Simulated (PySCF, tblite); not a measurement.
# PH₃O₃: tautomers, NMR shifts, part 2 of 3

tblite 0.8.0 and PySCF 2.14.0. Atoms count from 0.

## (10) Relaxing the molecule at PBE0-D3(BJ)/def2-SVP

This step treats PH3O3, `O=[PH](O)O`.

The job: settings as JSON, then the geometry in Å.

```
{"job": {"xc": "PBE0", "basis": "def2-SVP", "d3": "d3bj", "grid": 1, "kind": "geom"}, "charge": 0, "multiplicity": 1}
O      0.534362    -0.679926    -1.425955
P     -0.102915    -0.283228    -0.182692
O     -0.981530     1.033921    -0.284692
O      0.931515     0.048092     1.003345
H     -0.952212    -1.199378     0.406758
H     -1.210188     1.387726     0.574982
H      1.787636    -0.297398     0.753689
```

Log:

```text
step   0  E = -568.23537180  max force = 0.025964
step   1  E = -568.23753649  max force = 0.003075
step   2  E = -568.23774551  max force = 0.001530
step   3  E = -568.23806691  max force = 0.003904
step   4  E = -568.23812799  max force = 0.002793
step   5  E = -568.23817536  max force = 0.000425
step   6  E = -568.23817974  max force = 0.000342
optimisation converged
```

Run time: 16 s. Hardware: 1 thread of Arm Neoverse N1, shared host.

Step by step:

| step | energy from step 0 (eV) | largest force component (eV/Å) |
| --- | --- | --- |
| 0 | 0.0000 | 1.3351 |
| 1 | -0.0589 | 0.1581 |
| 2 | -0.0646 | 0.0787 |
| 3 | -0.0733 | 0.2008 |
| 4 | -0.0750 | 0.1436 |
| 5 | -0.0763 | 0.0219 |
| 6 | -0.0764 | 0.0176 |

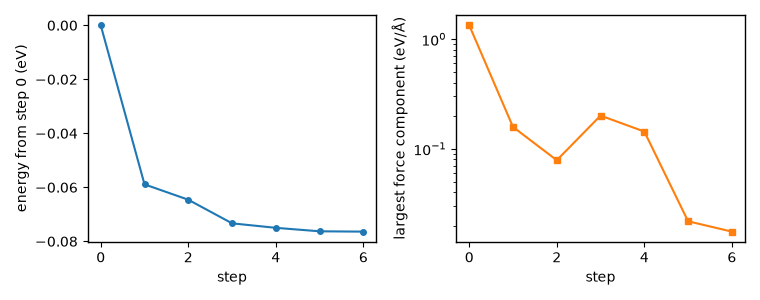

Energy and largest force along the relaxation.

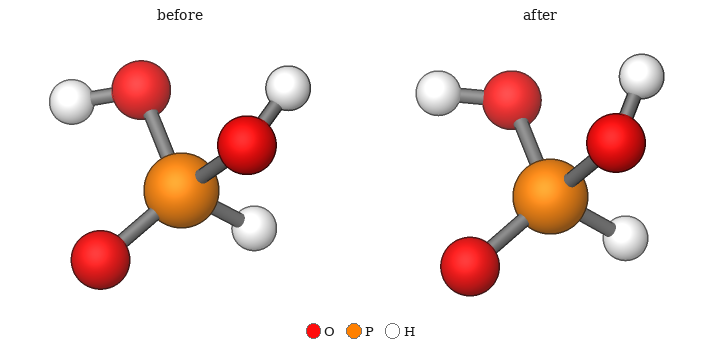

The geometry before (left) and after (right).

Distances of close pairs at the start and the end, largest changes first:

| bond | before (Å) | after (Å) | change (Å) |
| --- | --- | --- | --- |
| P1–H4 | 1.381 | 1.411 | +0.030 |
| P1–O2 | 1.587 | 1.612 | +0.026 |
| O0–P1 | 1.452 | 1.472 | +0.020 |
| P1–O3 | 1.608 | 1.623 | +0.015 |
| O3–H6 | 0.956 | 0.967 | +0.011 |
| O2–H5 | 0.957 | 0.966 | +0.008 |

The next job starts from the end point, and lists it.

| at the end point | value |
| --- | --- |
| point group (found at 0.08 Å tolerance) | C1 |
| rotational constants (GHz, main isotopes) | 7.971, 7.552, 4.409 |
| dipole moment (D) | 3.50 |

## (11) Harmonic vibrations (PH₃O₃, O=[PH](O)O): PBE0-D3(BJ)/def2-SVP

The job: settings as JSON, then the geometry in Å.

```
{"job": {"xc": "PBE0", "basis": "def2-SVP", "d3": "d3bj", "grid": 2, "kind": "hessian"}, "charge": 0, "multiplicity": 1}
O      0.473231    -0.686328    -1.493483
P     -0.140137    -0.336990    -0.201415
O     -0.982469     1.037695    -0.213886
O      0.884889    -0.129596     1.039758
H     -1.035735    -1.274217     0.356050
H     -0.988919     1.478703     0.645070
H      1.794496    -0.072152     0.715517
```

Log:

```text
coarse grid: 6744 points
cycle   1  E = -567.9080699041  dE =  8.511e-01  |g| = 1.134e+00  |ddm| = 2.807e+00
cycle   2  E = -567.3778976592  dE =  5.302e-01  |g| = 1.960e+00  |ddm| = 2.596e+00
cycle   3  E = -568.1334400782  dE = -7.555e-01  |g| = 3.374e-01  |ddm| = 1.944e+00
cycle   4  E = -568.1547692286  dE = -2.133e-02  |g| = 7.826e-02  |ddm| = 3.008e-01
cycle   5  E = -568.1558743166  dE = -1.105e-03  |g| = 1.042e-02  |ddm| = 5.829e-02
cycle   6  E = -568.1558996562  dE = -2.534e-05  |g| = 2.390e-03  |ddm| = 1.266e-02
cycle   7  E = -568.1559008109  dE = -1.155e-06  |g| = 6.907e-04  |ddm| = 2.628e-03
final grid: 61672 points
cycle   8  E = -568.2381967998  dE = -1.351e-05  |g| = 6.404e-03  |ddm| = 1.699e-02
cycle   9  E = -568.2381865366  dE =  1.026e-05  |g| = 9.763e-03  |ddm| = 1.209e-02
cycle  10  E = -568.2382041122  dE = -1.758e-05  |g| = 1.263e-03  |ddm| = 7.870e-03
cycle  11  E = -568.2382044197  dE = -3.075e-07  |g| = 2.242e-04  |ddm| = 1.117e-03
cycle  12  E = -568.2382044290  dE = -9.243e-09  |g| = 5.361e-05  |ddm| = 2.250e-04
cycle  13  E = -568.2382044296  dE = -6.023e-10  |g| = 1.427e-05  |ddm| = 5.576e-05
cycle  14  E = -568.2382044296  dE = -2.910e-11  |g| = 6.227e-06  |ddm| = 1.347e-05
converged SCF energy = -568.2382044296

mode    cm-1
  1     -72.1
  2     263.0
  3     348.8
  4     391.4
  5     480.2
  6     862.8
  7     908.7
  8     925.7
  9     979.3
 10    1017.1
 11    1062.1
 12    1352.4
 13    2505.5
 14    3859.8
 15    3879.2
ZPE 113.096  H(298)-E 129.452  G(298)-E 39.173 kJ/mol  S 302.80 J/(mol K)
```

It took 57 s on 1 thread of Arm Neoverse N1, shared host; peak memory 1.1 GiB.

Zero-point energy 113.10 kJ/mol (xTB gave 107.29). The log holds an imaginary mode, so this geometry is no minimum and the value is not that of one.

## (12) Relaxing the molecule at PBE0-D3(BJ)/def2-SVP

This step treats PH3O3, `O=[PH](O)O`.

The job: settings as JSON, then the geometry in Å.

```
{"job": {"xc": "PBE0", "basis": "def2-SVP", "d3": "d3bj", "grid": 1, "kind": "geom"}, "charge": 0, "multiplicity": 1}
O      0.464456    -0.683413    -1.493936
P     -0.138056    -0.335717    -0.196718
O     -0.974839     1.042730    -0.227696
O      0.890307    -0.142554     1.042400
H     -1.029218    -1.265547     0.381299
H     -1.122898     1.414533     0.665853
H      1.790170     0.023717     0.709566
```

Log:

```text
step   0  E = -568.23795943  max force = 0.011876
step   1  E = -568.21422148  max force = 0.211074
step   2  E = -568.22882949  max force = 0.118303
step   3  E = -568.23680783  max force = 0.038806
step   4  E = -568.23799636  max force = 0.012802
step   5  E = -568.23816000  max force = 0.000923
step   6  E = -568.23816409  max force = 0.000261
optimisation converged
```

It took 16 s on 1 thread of Arm Neoverse N1, shared host; peak memory 0.46 GiB.

Step by step: (the energy doesn't fall at every step)

| step | energy from step 0 (eV) | largest force component (eV/Å) |
| --- | --- | --- |
| 0 | 0.0000 | 0.6107 |
| 1 | 0.6459 | 10.8539 |
| 2 | 0.2484 | 6.0834 |
| 3 | 0.0313 | 1.9955 |
| 4 | -0.0010 | 0.6583 |
| 5 | -0.0055 | 0.0475 |
| 6 | -0.0056 | 0.0134 |

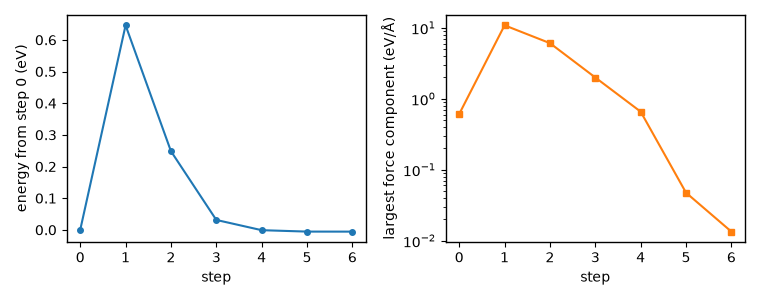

Energy and largest force along the relaxation.

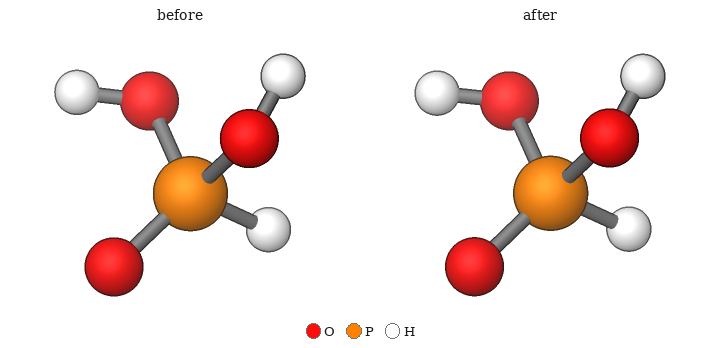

Before and after, at one scale.

Close pairs (by a distance rule), those that changed most:

| bond | before (Å) | after (Å) | change (Å) |
| --- | --- | --- | --- |
| O2–H5 | 0.979 | 0.966 | -0.013 |
| O3–H6 | 0.974 | 0.968 | -0.006 |
| P1–O2 | 1.613 | 1.612 | -0.000 |
| P1–O3 | 1.622 | 1.621 | -0.000 |
| P1–H4 | 1.412 | 1.411 | -0.000 |
| O0–P1 | 1.472 | 1.472 | +0.000 |

The final coordinates are the input of the step that follows.

| at the end point | value |
| --- | --- |
| point group (found at 0.08 Å tolerance) | C1 |
| rotational constants (GHz, main isotopes) | 7.887, 7.615, 4.406 |
| dipole moment (D) | 3.58 |

## (13) Harmonic vibrations (PH3O3, O=[PH](O)O): PBE0-D3(BJ)/def2-SVP

The job: settings as JSON, then the geometry in Å.

```
{"job": {"xc": "PBE0", "basis": "def2-SVP", "d3": "d3bj", "grid": 2, "kind": "hessian"}, "charge": 0, "multiplicity": 1}
O      0.459621    -0.681221    -1.494225
P     -0.138557    -0.332172    -0.195243
O     -0.973627     1.046820    -0.222519
O      0.893633    -0.142568     1.040633
H     -1.031122    -1.259497     0.383697
H     -1.121530     1.417469     0.656760
H      1.791489     0.004940     0.711658
```

Log:

```text
coarse grid: 6744 points
cycle   1  E = -567.9073110545  dE =  8.525e-01  |g| = 1.135e+00  |ddm| = 2.809e+00
cycle   2  E = -567.3758997180  dE =  5.314e-01  |g| = 1.963e+00  |ddm| = 2.606e+00
cycle   3  E = -568.1334660498  dE = -7.576e-01  |g| = 3.371e-01  |ddm| = 1.952e+00
cycle   4  E = -568.1547330098  dE = -2.127e-02  |g| = 7.843e-02  |ddm| = 3.004e-01
cycle   5  E = -568.1558433309  dE = -1.110e-03  |g| = 1.040e-02  |ddm| = 5.815e-02
cycle   6  E = -568.1558685014  dE = -2.517e-05  |g| = 2.437e-03  |ddm| = 1.265e-02
cycle   7  E = -568.1558696735  dE = -1.172e-06  |g| = 7.782e-04  |ddm| = 2.675e-03
final grid: 61672 points
cycle   8  E = -568.2381892541  dE = -1.349e-05  |g| = 6.369e-03  |ddm| = 1.696e-02
cycle   9  E = -568.2381788863  dE =  1.037e-05  |g| = 9.763e-03  |ddm| = 1.208e-02
cycle  10  E = -568.2381964867  dE = -1.760e-05  |g| = 1.247e-03  |ddm| = 7.883e-03
cycle  11  E = -568.2381967859  dE = -2.992e-07  |g| = 2.241e-04  |ddm| = 1.102e-03
cycle  12  E = -568.2381967951  dE = -9.158e-09  |g| = 5.472e-05  |ddm| = 2.237e-04
cycle  13  E = -568.2381967957  dE = -6.178e-10  |g| = 1.558e-05  |ddm| = 5.717e-05
cycle  14  E = -568.2381967958  dE = -4.013e-11  |g| = 6.134e-06  |ddm| = 1.422e-05
converged SCF energy = -568.2381967958

mode    cm-1
  1     137.6
  2     249.5
  3     367.5
  4     397.2
  5     477.3
  6     866.5
  7     913.7
  8     922.5
  9     976.1
 10    1023.0
 11    1064.3
 12    1353.1
 13    2504.7
 14    3857.2
 15    3876.9
ZPE 113.568  H(298)-E 129.581  G(298)-E 40.060 kJ/mol  S 300.26 J/(mol K)
```

Run time: 57 s. Hardware: 1 thread of Arm Neoverse N1, shared host; peak memory 1.2 GiB.

Zero-point energy 113.57 kJ/mol (xTB gave 107.29).

## (14) Single point (PH3O3, O=[PH](O)O): wB97X-D3(BJ)/def2-TZVP

Geometry: PBE0-D3(BJ)/def2-SVP.

Settings changed since step 13:

```diff
@@ -1,2 +1,2 @@
-{"job": {"xc": "PBE0", "basis": "def2-SVP", "d3": "d3bj", "grid": 2, "kind": "hessian"}, "charge": 0, "multiplicity": 1}
+{"job": {"kind": "sp", "xc": "wB97X", "basis": "def2-TZVP", "d3": "d3bj", "grid": 2}, "charge": 0, "multiplicity": 1}
 O      0.459621    -0.681221    -1.494225
```

Log:

```text
coarse grid: 6744 points
cycle   1  E = -568.8499946061  dE =  7.857e-01  |g| = 1.111e+00  |ddm| = 2.178e+00
cycle   2  E = -568.7733232941  dE =  7.667e-02  |g| = 1.348e+00  |ddm| = 1.247e+00
cycle   3  E = -569.0759693165  dE = -3.026e-01  |g| = 1.362e-01  |ddm| = 7.079e-01
cycle   4  E = -569.0786306907  dE = -2.661e-03  |g| = 5.765e-02  |ddm| = 8.292e-02
cycle   5  E = -569.0791991957  dE = -5.685e-04  |g| = 6.182e-03  |ddm| = 3.298e-02
cycle   6  E = -569.0792109750  dE = -1.178e-05  |g| = 1.024e-03  |ddm| = 7.312e-03
cycle   7  E = -569.0792114829  dE = -5.079e-07  |g| = 2.895e-04  |ddm| = 1.924e-03
final grid: 61672 points
cycle   8  E = -569.0875807339  dE = -2.642e-05  |g| = 4.500e-03  |ddm| = 1.300e-02
cycle   9  E = -569.0875804029  dE =  3.309e-07  |g| = 4.606e-03  |ddm| = 3.987e-03
cycle  10  E = -569.0875836225  dE = -3.220e-06  |g| = 5.270e-04  |ddm| = 2.147e-03
cycle  11  E = -569.0875836650  dE = -4.247e-08  |g| = 2.412e-04  |ddm| = 4.179e-04
cycle  12  E = -569.0875836750  dE = -1.001e-08  |g| = 5.672e-05  |ddm| = 1.287e-04
cycle  13  E = -569.0875836757  dE = -7.298e-10  |g| = 1.210e-05  |ddm| = 4.244e-05
converged SCF energy = -569.0875836757
```

It took 5.7 s on 1 thread of Arm Neoverse N1, shared host; peak memory 0.58 GiB.

## (15) Single point (PH₃O₃, O=[PH](O)O): wB97X-D3(BJ)/def2-TZVP in ethanol

Geometry: PBE0-D3(BJ)/def2-SVP.

Settings changed since step 14:

```diff
@@ -1,2 +1,2 @@
-{"job": {"kind": "sp", "xc": "wB97X", "basis": "def2-TZVP", "d3": "d3bj", "grid": 2}, "charge": 0, "multiplicity": 1}
+{"job": {"kind": "sp", "xc": "wB97X", "basis": "def2-TZVP", "d3": "d3bj", "grid": 2, "solvent": "ethanol"}, "charge": 0, "multiplicity": 1}
 O      0.459621    -0.681221    -1.494225
```

Log:

```text
final grid: 61672 points
cycle   1  E = -569.1075707446  dE = -2.179e-03  |g| = 4.356e-02  |ddm| = 1.312e-01
cycle   2  E = -569.1076343995  dE = -6.365e-05  |g| = 4.770e-02  |ddm| = 5.500e-02
cycle   3  E = -569.1080051793  dE = -3.708e-04  |g| = 5.344e-03  |ddm| = 2.326e-02
cycle   4  E = -569.1080172145  dE = -1.204e-05  |g| = 2.379e-03  |ddm| = 1.206e-02
cycle   5  E = -569.1080185875  dE = -1.373e-06  |g| = 8.403e-04  |ddm| = 3.505e-03
cycle   6  E = -569.1080187350  dE = -1.475e-07  |g| = 8.272e-05  |ddm| = 1.022e-03
cycle   7  E = -569.1080187394  dE = -4.374e-09  |g| = 4.093e-05  |ddm| = 3.113e-04
converged SCF energy = -569.1080187394
```

Run time: 5.1 s. Hardware: 1 thread of Arm Neoverse N1, shared host; peak memory 0.6 GiB.

## (16) Tautomers: wB97X-D3(BJ)/def2-TZVP

This step combines the energies above: geometries from PBE0-D3(BJ)/def2-SVP, zero-point and thermal terms from PBE0-D3(BJ)/def2-SVP.

The job: settings as JSON, then the geometry in Å.

```
{"job": {"kind": "ta", "tautomers": ["O=[PH](O)O"], "geom": {"xc": "PBE0", "basis": "def2-SVP", "d3": "d3bj", "grid": 1}, "hess": 1, "level": {"xc": "wB97X", "basis": "def2-TZVP", "d3": "d3bj", "solvents": ["ethanol"]}}, "charge": 0, "multiplicity": 1}
O     -0.973672    -0.727277    -0.700301
P     -0.161247    -0.063464     0.564514
O     -0.018610     1.460836    -0.032470
O      1.340276    -0.602470     0.170046
H     -1.921262    -0.734014    -0.521855
H      0.190540     2.078508     0.677731
H      1.548405    -1.399180     0.671798
```

Output (the driver's rows laid out field by field):

```text
tautomers, wB97X-D3(BJ)/def2-TZVP // PBE0-D3(BJ)/def2-SVP

row 1
  formula                 H3O3P
  charge                  0
  multiplicity            1
  smiles                  OP(O)O
  kept                    yes
  pieces                  1
  point_group             C3
  electronic              0.0
  enthalpy                0.0
  free_energy             0.0
  solution                ethanol 0.0
  share_gas               6.113e-11
  share_solution          ethanol 2.008e-11

row 2
  formula                 H3O3P
  charge                  0
  multiplicity            1
  smiles                  O=[PH](O)O
  kept                    yes
  pieces                  1
  point_group             C1
  electronic              -57.04
  enthalpy                -59.01
  free_energy             -58.3
  solution                ethanol -61.06
  share_gas               1.0
  share_solution          ethanol 1.0
```

It took 3.9 min on 1 thread of Arm Neoverse N1, shared host; peak memory 0.6 GiB.

Energies above the first form (kJ/mol, gas phase, 298 K for the thermal columns):

| no. | tautomer | electronic | enthalpy | free energy |
| --- | --- | --- | --- | --- |
| form 0 | OP(O)O | 0.0 | 0.0 | 0.0 |
| form 1 | O=[PH](O)O | -57.0 | -59.0 | -58.3 |

Free energies in a continuum (kJ/mol, same sign): ethanol: form 0 0.0, form 1 -61.1.

Shares at 298 K in the gas phase: 0: 0 %, 1: 100 %.

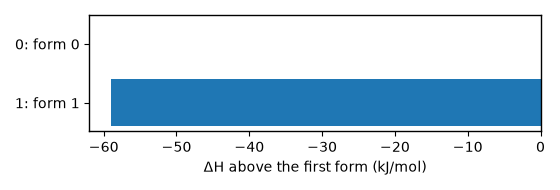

Energies above the first form, as enthalpies.

## (17) NMR shifts (PH3O3, O=[PH](O)O): GIAO PBE0/pcSseg-1

The job: settings as JSON, then the geometry in Å.

```
{"job": {"kind": "nmr", "xc": "PBE0", "basis": "pcSseg-1", "pop": false}, "charge": 0, "multiplicity": 1}
O      0.459621    -0.681221    -1.494225
P     -0.138557    -0.332172    -0.195243
O     -0.973627     1.046820    -0.222519
O      0.893633    -0.142568     1.040633
H     -1.031122    -1.259497     0.383697
H     -1.121530     1.417469     0.656760
H      1.791489     0.004940     0.711658
```

Level: GIAO PBE0/pcSseg-1 NMR shielding, non-relativistic, gas phase.

Log:

```text
coarse grid: 6744 points
cycle   1  E = -568.1983859710  dE =  8.593e-01  |g| = 1.152e+00  |ddm| = 2.520e+00
cycle   2  E = -567.6919608114  dE =  5.064e-01  |g| = 1.971e+00  |ddm| = 2.198e+00
cycle   3  E = -568.4163999859  dE = -7.244e-01  |g| = 3.349e-01  |ddm| = 1.671e+00
cycle   4  E = -568.4361864946  dE = -1.979e-02  |g| = 7.669e-02  |ddm| = 2.388e-01
cycle   5  E = -568.4371388881  dE = -9.524e-04  |g| = 1.033e-02  |ddm| = 4.596e-02
cycle   6  E = -568.4371618467  dE = -2.296e-05  |g| = 3.001e-03  |ddm| = 1.097e-02
cycle   7  E = -568.4371634722  dE = -1.625e-06  |g| = 8.591e-04  |ddm| = 2.656e-03
final grid: 61672 points
cycle   8  E = -568.4903093167  dE = -1.276e-05  |g| = 7.615e-03  |ddm| = 1.154e-02
cycle   9  E = -568.4902948818  dE =  1.443e-05  |g| = 1.178e-02  |ddm| = 1.141e-02
cycle  10  E = -568.4903182999  dE = -2.342e-05  |g| = 1.457e-03  |ddm| = 7.677e-03
cycle  11  E = -568.4903186754  dE = -3.755e-07  |g| = 2.645e-04  |ddm| = 1.019e-03
cycle  12  E = -568.4903186866  dE = -1.120e-08  |g| = 6.417e-05  |ddm| = 2.011e-04
cycle  13  E = -568.4903186874  dE = -7.550e-10  |g| = 1.723e-05  |ddm| = 5.858e-05
converged SCF energy = -568.4903186874

GIAO shielding tensors (ppm)
atom      isotropic    diamagn.    paramagn.     s11        s22        s33       span
  0 O      158.811     395.227    -236.416    110.222    165.858    200.353     90.131
  1 P      317.547     964.676    -647.128    210.077    255.149    487.415    277.338
  2 O      208.678     392.313    -183.636    163.959    183.069    279.005    115.046
  3 O      210.980     394.202    -183.222    159.640    177.769    295.530    135.890
  4 H       24.145      27.522      -3.378     20.240     21.163     31.030     10.790
  5 H       28.309      31.459      -3.151     21.560     23.965     39.401     17.841
  6 H       28.069      31.220      -3.151     22.122     23.464     38.620     16.498
```

It took 5 s on 1 thread of Arm Neoverse N1, shared host; peak memory 0.43 GiB.

Shifts follow as δ = σ(reference) − σ, with reference shieldings (ppm) from runs at the same level and on the same kind of geometry: 1H TMS 31.27, 17O H2O 334.6, 31P H3PO4 310.1. The references are single molecules in the gas phase, so shifts against H2O, NH3, PH3, H3PO4 or CFCl3 are not on the usual liquid scales and can be off by tens of ppm. Atoms listed in one row are averaged.

| atoms | environment | σ (ppm) | δ (ppm) |
| --- | --- | --- | --- |
| H4 | hydrogen on a phosphorus bonded to 3 O | 24.14 | 7.12 |
| H5, H6 | hydrogen on an oxygen bonded to P | 28.19 | 3.08 |
| O0 | P=O oxygen | 158.8 | 175.8 |
| O2, O3 | oxygen bonded to P, H | 209.8 | 124.7 |
| P1 | phosphorus bonded to 3 O, H | 317.5 | -7.4 |

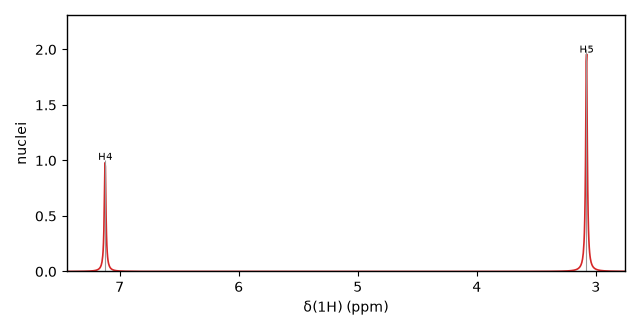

1H lines at the computed shifts, without couplings. Lines are broadened to a width of 0.02 ppm (Lorentzian).

## (18) NMR shifts: GIAO PBE0/pcSseg-1

The job: settings as JSON, then the geometry in Å.

```
{"job": {"kind": "nmr", "xc": "PBE0", "basis": "pcSseg-1", "pop": false}, "charge": 0, "multiplicity": 1}
O     -0.973672    -0.727277    -0.700301
P     -0.161247    -0.063464     0.564514
O     -0.018610     1.460836    -0.032470
O      1.340276    -0.602470     0.170046
H     -1.921262    -0.734014    -0.521855
H      0.190540     2.078508     0.677731
H      1.548405    -1.399180     0.671798
```

Level: GIAO PBE0/pcSseg-1 NMR shielding, non-relativistic, gas phase.

Log:

```text
coarse grid: 6744 points
cycle   1  E = -568.2258170644  dE =  6.834e-01  |g| = 1.074e+00  |ddm| = 2.480e+00
cycle   2  E = -567.9374914860  dE =  2.883e-01  |g| = 1.646e+00  |ddm| = 1.583e+00
cycle   3  E = -568.4267862371  dE = -4.893e-01  |g| = 6.192e-02  |ddm| = 1.043e+00
cycle   4  E = -568.4276603827  dE = -8.741e-04  |g| = 1.985e-02  |ddm| = 8.572e-02
cycle   5  E = -568.4277472141  dE = -8.683e-05  |g| = 4.010e-03  |ddm| = 2.606e-02
cycle   6  E = -568.4277499281  dE = -2.714e-06  |g| = 7.347e-04  |ddm| = 2.872e-03
final grid: 61672 points
cycle   7  E = -568.4798242688  dE = -1.828e-05  |g| = 7.132e-03  |ddm| = 1.333e-02
cycle   8  E = -568.4798149874  dE =  9.281e-06  |g| = 1.013e-02  |ddm| = 8.873e-03
cycle   9  E = -568.4798320921  dE = -1.710e-05  |g| = 4.868e-04  |ddm| = 5.640e-03
cycle  10  E = -568.4798321360  dE = -4.386e-08  |g| = 1.555e-04  |ddm| = 5.169e-04
cycle  11  E = -568.4798321393  dE = -3.306e-09  |g| = 7.420e-05  |ddm| = 1.333e-04
cycle  12  E = -568.4798321403  dE = -9.660e-10  |g| = 1.012e-05  |ddm| = 5.162e-05
converged SCF energy = -568.4798321403

GIAO shielding tensors (ppm)
atom      isotropic    diamagn.    paramagn.     s11        s22        s33       span
  0 O      193.662     391.274    -197.612     84.850    221.859    274.277    189.427
  1 P      151.561     962.082    -810.521     98.944     99.934    255.804    156.860
  2 O      193.115     391.181    -198.067     83.260    220.843    275.242    191.982
  3 O      193.707     391.119    -197.412     84.485    221.566    275.070    190.585
  4 H       28.746      30.940      -2.194     22.400     24.795     39.041     16.641
  5 H       28.695      30.853      -2.159     22.410     24.727     38.947     16.537
  6 H       28.727      30.861      -2.134     22.398     24.773     39.010     16.613
```

It took 5.2 s on 1 thread of Arm Neoverse N1, shared host; peak memory 0.43 GiB.

## (19) Spectra of the species

Settings changed since step 18:

```diff
@@ -1,2 +1,2 @@
-{"job": {"kind": "nmr", "xc": "PBE0", "basis": "pcSseg-1", "pop": false}, "charge": 0, "multiplicity": 1}
+{"job": {"kind": "ta", "tautomers": ["O=[PH](O)O"], "geom": {"xc": "PBE0", "basis": "def2-SVP", "d3": "d3bj", "grid": 1}, "hess": 1, "level": {"xc": "wB97X", "basis": "def2-TZVP", "d3": "d3bj", "solvents": ["ethanol"]}, "spectra": true}, "charge": 0, "multiplicity": 1}
 O     -0.973672    -0.727277    -0.700301
```

Log:

```text
nmr O=[PH](O)O +0: GIAO PBE0/pcSseg-1 NMR shielding, non-relativistic, gas phase
nmr OP(O)O +0: GIAO PBE0/pcSseg-1 NMR shielding, non-relativistic, gas phase
```

Run time: 10 s. Hardware: 1 thread of Arm Neoverse N1, shared host; peak memory 0.43 GiB.

This step only lists the spectra that were run on the species above.

(Part 2 of 3 ends here.)
